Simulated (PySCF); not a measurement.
# C6H11: geometry relaxation

System: C6H11, multiplicity 2, SMILES [CH]1CCCCC1.
Method: PBE0-D3(BJ)/def2-SVP geometry optimisation, gas phase (PySCF 2.14.0).

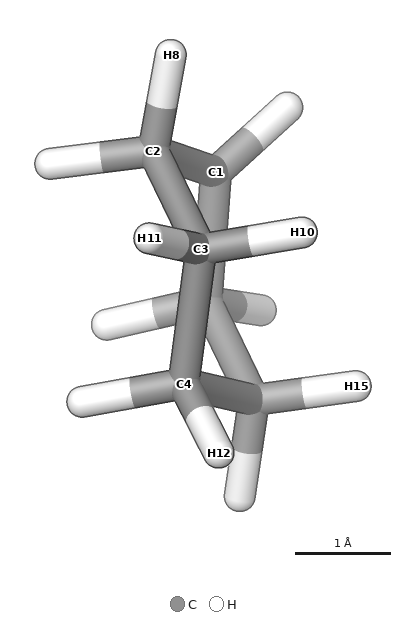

Fig. 1: The input geometry (stick view, seen at an oblique angle; atoms are numbered from 1 in the order of the input). Bond lengths as drawn: C–C 1.48 to 1.54 Å and C–H 1.08 to 1.10 Å.

## The input
```
{"job": {"xc": "PBE0", "basis": "def2-SVP", "d3": "d3bj", "grid": 1, "kind": "geom"}, "charge": 0, "multiplicity": 2}
C     -0.676572     1.180977    -0.444018
C      0.733922     1.313317    -0.020078
C      1.442206    -0.054631    -0.127340
C      0.663368    -1.111190     0.648678
C     -0.765759    -1.223968     0.129072
C     -1.479388     0.141516     0.235720
H     -1.003583     1.594133    -1.381145
H      1.262081     2.055378    -0.620253
H      0.784238     1.625376     1.030732
H      1.499900    -0.344156    -1.178778
H      2.459803     0.025249     0.260534
H      1.165096    -2.078118     0.558050
H      0.643388    -0.842250     1.707762
H     -1.316752    -1.974120     0.700144
H     -0.749649    -1.536986    -0.917195
H     -1.577362     0.377017     1.303124
H     -2.481770     0.072397    -0.188636
```

The first line tells a small driver script what to run in PySCF; the rest is the geometry in Å.

Hardware: 1 CPU thread, shared host.

Launched with:
```bash
OMP_NUM_THREADS=1 python <driver script> task.json out
```

## What the program printed
```
step   0  E = -234.77056059  max force = 0.012849
step   1  E = -234.77241255  max force = 0.002940
step   2  E = -234.77259873  max force = 0.001114
step   3  E = -234.77278100  max force = 0.014037
step   4  E = -234.77308944  max force = 0.001585
step   5  E = -234.77337544  max force = 0.001413
step   6  E = -234.77278182  max force = 0.009273
step   7  E = -234.77348635  max force = 0.003098
step   8  E = -234.77352182  max force = 0.000490
step   9  E = -234.77352890  max force = 0.000251
optimisation converged
```

## Trajectory as extended XYZ (Å, eV, eV/Å), 10 frames, from step=0 to step=9
```
17
Properties=species:S:1:pos:R:3:forces:R:3 step=0 energy=-6388.43235
C    -0.6766    1.1810   -0.4440    0.0515  -0.0066   0.4157
C     0.7339    1.3133   -0.0201    0.1704  -0.4429  -0.2871
C     1.4422   -0.0546   -0.1273   -0.3795   0.2526   0.5025
C     0.6634   -1.1112    0.6487   -0.1080   0.0571  -0.6607
C    -0.7658   -1.2240    0.1291    0.0916   0.5054   0.4471
C    -1.4794    0.1415    0.2357    0.2094  -0.4235  -0.2929
H    -1.0036    1.5941   -1.3812   -0.2298   0.3058  -0.5806
H     1.2621    2.0554   -0.6202    0.1814   0.2926  -0.0974
H     0.7842    1.6254    1.0307    0.0474   0.1791   0.3206
H     1.4999   -0.3442   -1.1788    0.0942  -0.1104  -0.3590
H     2.4598    0.0253    0.2605    0.3759   0.0092   0.0399
H     1.1651   -2.0781    0.5581    0.1615  -0.2863   0.0904
H     0.6434   -0.8423    1.7078    0.0326   0.0318   0.4029
H    -1.3168   -1.9741    0.7001   -0.2067  -0.2961   0.1068
H    -0.7497   -1.5370   -0.9172   -0.0239  -0.1683  -0.3425
H    -1.5774    0.3770    1.3031   -0.1085   0.0932   0.3342
H    -2.4818    0.0724   -0.1886   -0.3594   0.0072  -0.0398
17
Properties=species:S:1:pos:R:3:forces:R:3 step=1 energy=-6388.48275
C    -0.6810    1.1867   -0.4557   -0.0162  -0.0068  -0.1512
C     0.7447    1.3101   -0.0464    0.0256   0.0886   0.0985
C     1.4516   -0.0521   -0.1056    0.0850  -0.0453  -0.1003
C     0.6662   -1.1169    0.6516    0.0172  -0.0059   0.1102
C    -0.7686   -1.2282    0.1486   -0.0302  -0.1074  -0.0860
C    -1.4886    0.1272    0.2082   -0.0649   0.0401   0.1077
H    -1.0410    1.6691   -1.3706   -0.0003   0.0195   0.0817
H     1.2786    2.0552   -0.6573   -0.0077  -0.0267   0.0134
H     0.7987    1.6695    1.0046   -0.0022  -0.0024  -0.0599
H     1.5482   -0.3587   -1.1643    0.0037   0.0137   0.0574
H     2.4774    0.0312    0.2933   -0.0386  -0.0001  -0.0095
H     1.1743   -2.0929    0.5738   -0.0126   0.0241   0.0020
H     0.6534   -0.8596    1.7290    0.0024  -0.0173  -0.0526
H    -1.3260   -1.9835    0.7292    0.0196   0.0301  -0.0179
H    -0.7577   -1.5807   -0.9001   -0.0019   0.0103   0.0578
H    -1.6283    0.3852    1.2809   -0.0067  -0.0063  -0.0593
H    -2.4976    0.0538   -0.2274    0.0278  -0.0080   0.0079
17
Properties=species:S:1:pos:R:3:forces:R:3 step=2 energy=-6388.48781
C    -0.6796    1.1794   -0.4730    0.0238  -0.0573  -0.0515
C     0.7463    1.3078   -0.0596   -0.0047   0.0286   0.0269
C     1.4561   -0.0552   -0.0980    0.0183  -0.0102  -0.0366
C     0.6659   -1.1129    0.6664    0.0122  -0.0133   0.0361
C    -0.7654   -1.2346    0.1523   -0.0097  -0.0250  -0.0326
C    -1.4903    0.1203    0.1918   -0.0144   0.0228   0.0274
H    -1.0608    1.7115   -1.3491   -0.0073   0.0265   0.0542
H     1.2822    2.0441   -0.6787   -0.0071  -0.0172   0.0030
H     0.7980    1.6838    0.9848   -0.0045   0.0013  -0.0218
H     1.5623   -0.3730   -1.1510   -0.0025   0.0017   0.0201
H     2.4777    0.0343    0.3084   -0.0214   0.0035   0.0003
H     1.1766   -2.0884    0.6031   -0.0088   0.0173   0.0004
H     0.6450   -0.8453    1.7398   -0.0034   0.0008  -0.0181
H    -1.3247   -1.9843    0.7372    0.0092   0.0186  -0.0042
H    -0.7462   -1.5990   -0.8907    0.0047   0.0049   0.0188
H    -1.6458    0.3870    1.2593   -0.0031   0.0012  -0.0220
H    -2.4937    0.0389   -0.2545    0.0188  -0.0041  -0.0004
17
Properties=species:S:1:pos:R:3:forces:R:3 step=3 energy=-6388.49277
C    -0.6768    1.1301   -0.6239    0.4045  -0.5996   0.7218
C     0.7480    1.2760   -0.1751   -0.0127  -0.0727  -0.1910
C     1.4775   -0.0715   -0.0376   -0.2686   0.2022   0.0395
C     0.6549   -1.0628    0.7762    0.0763  -0.1659  -0.1323
C    -0.7318   -1.2741    0.1814   -0.0223   0.3450   0.0162
C    -1.4864    0.0598    0.0481    0.0337  -0.0449  -0.1936
H    -1.1823    1.9741   -1.0857   -0.1123   0.1760  -0.1569
H     1.3010    1.9397   -0.8559    0.0519   0.0664  -0.0418
H     0.7814    1.7785    0.8159   -0.0831   0.0380   0.0293
H     1.6622   -0.4793   -1.0424   -0.0128  -0.0935  -0.1091
H     2.4644    0.0729    0.4271    0.0404   0.0693   0.0061
H     1.1858   -2.0258    0.8452    0.0185  -0.0276   0.0105
H     0.5575   -0.6951    1.8105   -0.0296   0.0695   0.1048
H    -1.3067   -1.9788    0.8008   -0.0763   0.0044   0.0204
H    -0.6435   -1.7340   -0.8140    0.0706  -0.0490  -0.1190
H    -1.7673    0.3886    1.0720    0.0093   0.0935   0.0195
H    -2.4388   -0.0926   -0.4806   -0.0875  -0.0110  -0.0242
17
Properties=species:S:1:pos:R:3:forces:R:3 step=4 energy=-6388.50116
C    -0.6742    1.1543   -0.5137    0.0183  -0.0471  -0.0582
C     0.7514    1.2981   -0.1008   -0.0551  -0.0692  -0.0392
C     1.4651   -0.0622   -0.0759   -0.0436   0.0254   0.0754
C     0.6640   -1.0959    0.7128   -0.0143   0.0126  -0.0740
C    -0.7512   -1.2516    0.1603    0.0147   0.0563   0.0684
C    -1.4938    0.0932    0.1387    0.0815   0.0025  -0.0517
H    -1.1152    1.8288   -1.2523   -0.0081   0.0261   0.0495
H     1.2881    2.0069   -0.7499   -0.0083   0.0001  -0.0174
H     0.7992    1.7280    0.9224    0.0112   0.0054   0.0396
H     1.5945   -0.4192   -1.1117   -0.0076  -0.0063  -0.0304
H     2.4762    0.0489    0.3478    0.0127  -0.0037   0.0101
H     1.1842   -2.0673    0.7029    0.0055  -0.0100  -0.0022
H     0.6105   -0.7858    1.7719   -0.0081   0.0198   0.0279
H    -1.3189   -1.9874    0.7524   -0.0013  -0.0128   0.0115
H    -0.6964   -1.6487   -0.8675    0.0052   0.0004  -0.0319
H    -1.7058    0.3833    1.1898   -0.0051  -0.0041   0.0410
H    -2.4755   -0.0123   -0.3480    0.0025   0.0046  -0.0184
17
Properties=species:S:1:pos:R:3:forces:R:3 step=5 energy=-6388.50895
C    -0.6729    1.1396   -0.5447    0.0419  -0.0727   0.0158
C     0.7517    1.2905   -0.1290   -0.0458  -0.0642  -0.0476
C     1.4692   -0.0647   -0.0614   -0.0553   0.0352   0.0611
C     0.6621   -1.0824    0.7407   -0.0049  -0.0052  -0.0703
C    -0.7415   -1.2607    0.1675    0.0096   0.0713   0.0539
C    -1.4931    0.0760    0.1043    0.0704  -0.0022  -0.0580
H    -1.1453    1.8896   -1.1840   -0.0115   0.0272   0.0249
H     1.2895    1.9822   -0.7959   -0.0026   0.0043  -0.0170
H     0.7965    1.7531    0.8810    0.0001   0.0083   0.0336
H     1.6138   -0.4458   -1.0865   -0.0076  -0.0119  -0.0305
H     2.4740    0.0604    0.3726    0.0140   0.0022   0.0088
H     1.1883   -2.0504    0.7647    0.0052  -0.0087  -0.0008
H     0.5885   -0.7455    1.7903   -0.0089   0.0212   0.0294
H    -1.3136   -1.9885    0.7648   -0.0069  -0.0108   0.0115
H    -0.6657   -1.6789   -0.8505    0.0097  -0.0028  -0.0325
H    -1.7385    0.3805    1.1450   -0.0033   0.0066   0.0338
H    -2.4615   -0.0459   -0.4054   -0.0042   0.0021  -0.0161
17
Properties=species:S:1:pos:R:3:forces:R:3 step=6 energy=-6388.49279
C    -0.6722    1.1077   -0.6300    0.0607  -0.0258   0.4768
C     0.7509    1.2665   -0.2047    0.0491   0.0007  -0.0752
C     1.4749   -0.0694   -0.0275   -0.0261   0.0462  -0.0317
C     0.6522   -1.0409    0.8080    0.0333  -0.0590   0.0099
C    -0.7167   -1.2787    0.1848   -0.0272   0.0495  -0.0317
C    -1.4855    0.0327    0.0138   -0.0439  -0.0466  -0.0681
H    -1.2008    2.0081   -0.9567   -0.0241   0.0095  -0.1835
H     1.2943    1.9098   -0.9157    0.0285   0.0284  -0.0025
H     0.7872    1.8118    0.7666   -0.0511  -0.0095  -0.0315
H     1.6572   -0.5128   -1.0214    0.0012  -0.0304  -0.0180
H     2.4636    0.0919    0.4304    0.0131   0.0221  -0.0096
H     1.1904   -1.9955    0.9243    0.0047  -0.0064   0.0044
H     0.5244   -0.6311    1.8265   -0.0022   0.0096   0.0224
H    -1.3011   -1.9855    0.7948   -0.0274   0.0014  -0.0046
H    -0.5865   -1.7501   -0.8044    0.0223  -0.0186  -0.0205
H    -1.8158    0.3739    1.0220    0.0274   0.0372  -0.0410
H    -2.4163   -0.1350   -0.5521   -0.0383  -0.0083   0.0043
17
Properties=species:S:1:pos:R:3:forces:R:3 step=7 energy=-6388.51196
C    -0.6720    1.1211   -0.5858    0.0392  -0.0429   0.1593
C     0.7507    1.2787   -0.1668    0.0057  -0.0174  -0.0372
C     1.4723   -0.0669   -0.0440   -0.0282   0.0268   0.0038
C     0.6585   -1.0623    0.7755    0.0123  -0.0260  -0.0148
C    -0.7281   -1.2705    0.1766   -0.0057   0.0409   0.0014
C    -1.4896    0.0533    0.0591    0.0030  -0.0170  -0.0373
H    -1.1784    1.9564   -1.0771   -0.0129   0.0144  -0.0441
H     1.2900    1.9478   -0.8563    0.0100   0.0095  -0.0060
H     0.7910    1.7827    0.8254   -0.0197   0.0035  -0.0034
H     1.6345   -0.4802   -1.0545   -0.0016  -0.0138  -0.0141
H     2.4698    0.0766    0.4012    0.0080   0.0094  -0.0007
H     1.1918   -2.0242    0.8457    0.0028  -0.0037   0.0022
H     0.5574   -0.6882    1.8108   -0.0034   0.0096   0.0145
H    -1.3062   -1.9889    0.7795   -0.0119  -0.0013   0.0019
H    -0.6235   -1.7148   -0.8283    0.0106  -0.0072  -0.0156
H    -1.7773    0.3765    1.0853    0.0054   0.0189  -0.0067
H    -2.4400   -0.0906   -0.4793   -0.0135  -0.0038  -0.0032
17
Properties=species:S:1:pos:R:3:forces:R:3 step=8 energy=-6388.51293
C    -0.6732    1.1279   -0.5653    0.0158  -0.0252   0.0235
C     0.7507    1.2832   -0.1531   -0.0094  -0.0127  -0.0169
C     1.4707   -0.0654   -0.0505   -0.0181   0.0099   0.0148
C     0.6609   -1.0690    0.7644    0.0002  -0.0043  -0.0204
C    -0.7312   -1.2673    0.1733    0.0027   0.0220   0.0124
C    -1.4912    0.0595    0.0755    0.0139  -0.0003  -0.0184
H    -1.1689    1.9333   -1.1146   -0.0031   0.0066   0.0023
H     1.2873    1.9603   -0.8368    0.0006   0.0014  -0.0046
H     0.7943    1.7738    0.8452   -0.0005   0.0031   0.0074
H     1.6239   -0.4686   -1.0667   -0.0018  -0.0047  -0.0082
H     2.4722    0.0723    0.3880    0.0043   0.0017   0.0024
H     1.1926   -2.0328    0.8194    0.0012  -0.0015   0.0002
H     0.5686   -0.7064    1.8049   -0.0030   0.0069   0.0078
H    -1.3076   -1.9909    0.7720   -0.0027  -0.0029   0.0033
H    -0.6339   -1.7007   -0.8374    0.0039  -0.0018  -0.0088
H    -1.7670    0.3750    1.1068   -0.0020   0.0026   0.0074
H    -2.4469   -0.0768   -0.4555   -0.0021  -0.0008  -0.0043
17
Properties=species:S:1:pos:R:3:forces:R:3 step=9 energy=-6388.51312
C    -0.6736    1.1261   -0.5668    0.0047  -0.0063   0.0129
C     0.7504    1.2825   -0.1568   -0.0038  -0.0066  -0.0070
C     1.4708   -0.0649   -0.0489   -0.0075   0.0046   0.0067
C     0.6609   -1.0662    0.7684    0.0001  -0.0022  -0.0095
C    -0.7291   -1.2685    0.1742    0.0007   0.0096   0.0056
C    -1.4913    0.0561    0.0712    0.0068  -0.0007  -0.0077
H    -1.1726    1.9384   -1.1033   -0.0008   0.0012  -0.0004
H     1.2860    1.9570   -0.8440    0.0004   0.0007  -0.0027
H     0.7948    1.7780    0.8393    0.0001   0.0013   0.0028
H     1.6248   -0.4719   -1.0637   -0.0006  -0.0023  -0.0036
H     2.4721    0.0749    0.3897    0.0018   0.0006   0.0011
H     1.1939   -2.0291    0.8288    0.0006  -0.0005   0.0003
H     0.5653   -0.6989    1.8071   -0.0014   0.0032   0.0034
H    -1.3059   -1.9919    0.7728   -0.0008  -0.0014   0.0015
H    -0.6278   -1.7040   -0.8353    0.0020  -0.0011  -0.0039
H    -1.7731    0.3726    1.1009   -0.0011   0.0008   0.0028
H    -2.4443   -0.0827   -0.4641   -0.0011  -0.0007  -0.0025
```

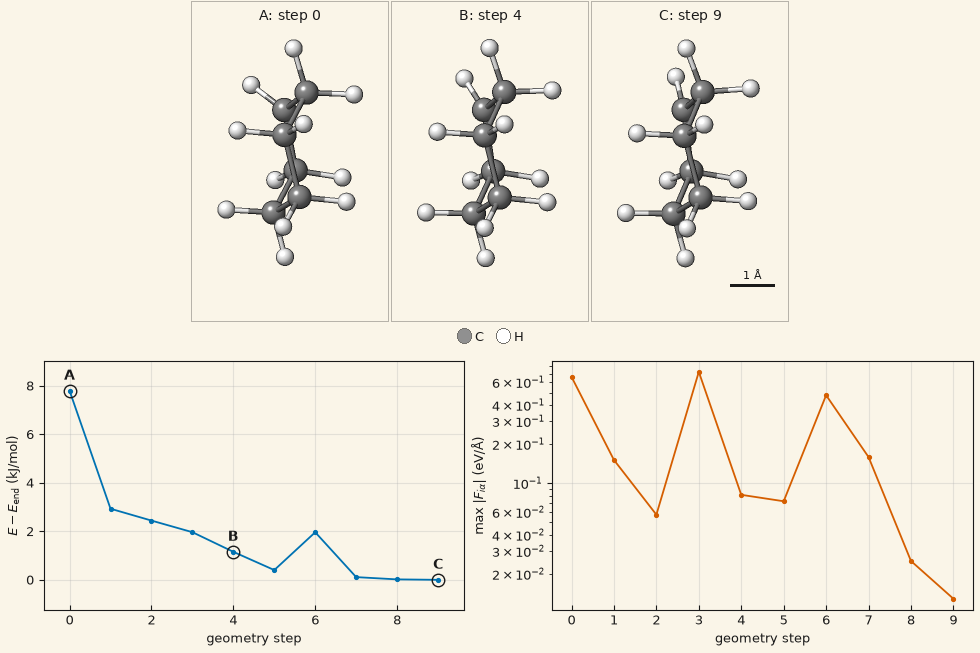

Fig. 2: Frames of the relaxation (ball-and-stick view, seen at an oblique angle) above the curves, on which the letters mark them (steps are counted from 0).

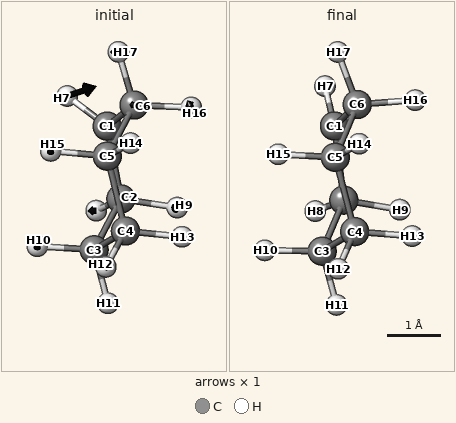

Fig. 3: Before (left) and after (right) the relaxation, at one scale (ball-and-stick view, seen at an oblique angle). The black arrows give the displacements, at true length. H7 moves most after the best rigid fit: 0.66 Å. Largest moves by element: H 0.66 Å, C 0.10 Å. Among the contacts that change: C1–H7 1.075 → 1.094 Å, C2–H9 1.097 → 1.113 Å, C4–H13 1.093 → 1.106 Å, C2–C3 1.544 → 1.532 Å. Among the angles that change: H8–C2–H9 108.1° → 105.4°, C1–C2–C3 109.8° → 112.1°, C2–C1–C6 116.7° → 118.8°. Over 9 geometry steps the energy falls by 7.79 kJ/mol. The largest force component goes from 0.66 to 0.013 eV/Å. (Atoms are counted from 1 in the order of the input.)

## Key numbers

- outcome: converged
- total energy: −234.773529 hartree
- ⟨S²⟩: 0.755
- dipole moment: 0.22 D
- point group: Cs
- wall time: 3 min
- peak memory: 0.58 GiB

Hardware used: one thread of Arm Neoverse N1. The machine was shared with other jobs.
